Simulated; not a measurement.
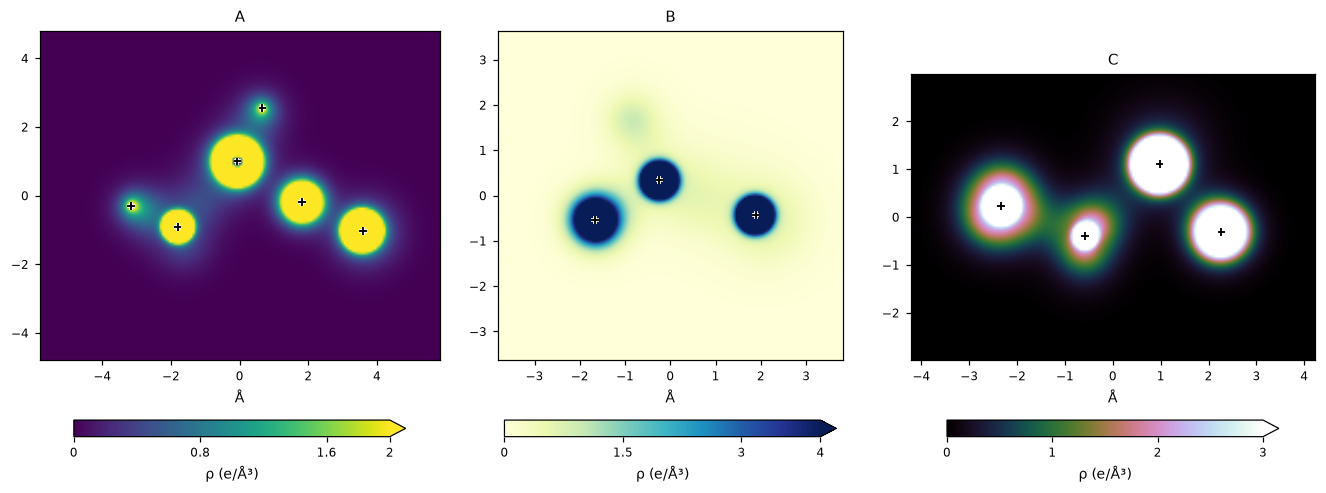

The electron density of 3 systems, each on a plane through atoms (crosses mark nuclei in the plane).

Level of theory: isolated molecule in a Gaussian basis; Kohn-Sham density functional theory, functional PBE0.

System 1: F2PSi2 (SMILES F[Si]1(F)[Si-]=P1) (charge −1), the plane of atoms F1, Si4 and Si5. Geometry: PBE0-D3(BJ)/def2-SVPD.

```xyz
5

F    -0.2543   -0.3567    1.0794
F     1.4693    0.9686   -0.1631
P    -1.6122    2.0793   -0.7293
Si   -0.0626    1.1866    0.4679
Si   -1.0277    3.1054    1.1745
```

System 2: CH2ClFGa (charge −1), the plane of atoms C1, Ga4 and F3. Geometry: B3LYP-D3(BJ)/def2-SVPD.

```xyz
6

C     0.4057   -0.5117   -0.3181
Cl    1.8017   -1.6043   -0.9109
F    -1.2088    0.9828    1.4911
Ga    0.3803   -0.0462    1.7897
H     0.4864    0.3969   -0.9364
H    -0.5091   -1.0409   -0.6304
```

System 3: FGaH4InSi (charge +1), the plane of atoms Ga2, F1 and In3. Geometry: PBE-D3(BJ)/def2-SVP; core potentials replace the inner electrons of In.

```csv
atom,x (Å),y (Å),z (Å)
F,-2.9790,0.5006,0.4231
Ga,-4.6155,1.2624,1.1731
In,-1.1588,-0.2306,-0.6332
Si,-0.2047,-1.8413,1.1480
H,-1.3766,0.6827,-2.0760
H,1.0497,-2.4440,0.5969
H,0.0419,-0.9938,2.3602
H,-1.2823,-2.8567,1.3842
```

Q: Which map belongs to which system?

A: Panel A is system 3, FGaH4InSi: the plane holds F, Ga, In, Si and H. Ga–F (1.95 Å): the density is about 0.54 e/Å³ at the midpoint. Panel B is system 1, F2PSi2: the plane holds F and Si. Si–F (1.67 Å): ρ is about 0.98 e/Å³ halfway. Panel C is system 2, CH2ClFGa: the plane holds C, Cl, F and Ga. C–Cl (1.87 Å): the density is about 1.1 e/Å³ at the midpoint.

Time and hardware: 3 timed runs behind this (inputs of 5 to 8 atoms) took 6.6 to 13 s of wall time each, on 2 threads of Arm Neoverse V2. Launch command: `dft run input.yaml --threads 2 --pin off --max-ram 4350MiB --events-out events.jsonl --progress --plain --runs-dir runs`. The hosts were shared with other jobs. The program was a development build.
